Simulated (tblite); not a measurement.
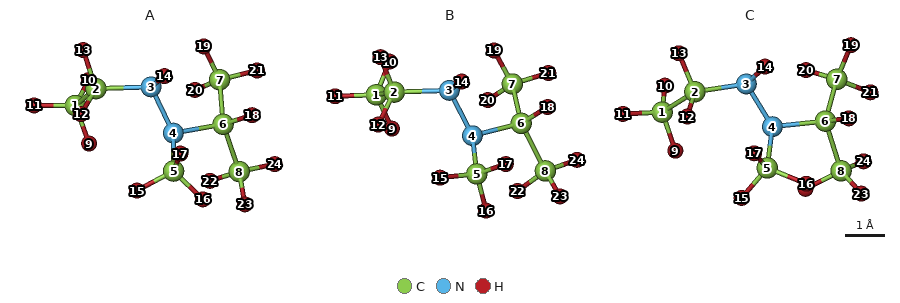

3 geometries from one relaxation of C₆H₁₆N₂, in shuffled order. The picture is a ball-and-stick view, seen at a tilt.

These are results of GFN2-xTB geometry optimisation, gas phase (tblite), not measurements. 

Q: Order the frames from highest to lowest energy.

A: C, A, B. They are steps 0, 57, 183, at +24.8 kcal/mol, +1.97 kcal/mol relative to the last. After 183 geometry steps the energy has fallen by 24.8 kcal/mol. The atom that moves furthest after the best rigid fit is H19 (1.53 Å). By element the largest moves are H 1.53 Å, C 0.68 Å, N 0.40 Å. Near-neighbour distances that change, for instance: N3–N4 1.375 → 1.417 Å, C5–H16 1.126 → 1.087 Å, C7–H19 1.124 → 1.085 Å, C2–N3 1.416 → 1.451 Å. Bond angles that change, for instance: N3–N4–C6 117.6° → 109.3°, H23–C8–H24 114.3° → 108.0°, C6–C7–H20 115.7° → 109.6°. Among other motions, groups turn about N4–C5 by about 60°, N3–N4 by about 35°, C6–C7 by about 35°.

The GFN2-xTB geometry optimisation behind this (24 atoms in its input) needed 1.4 s on one thread of Arm Neoverse V1, with a peak memory of 0.18 GiB. The host was shared with other jobs.
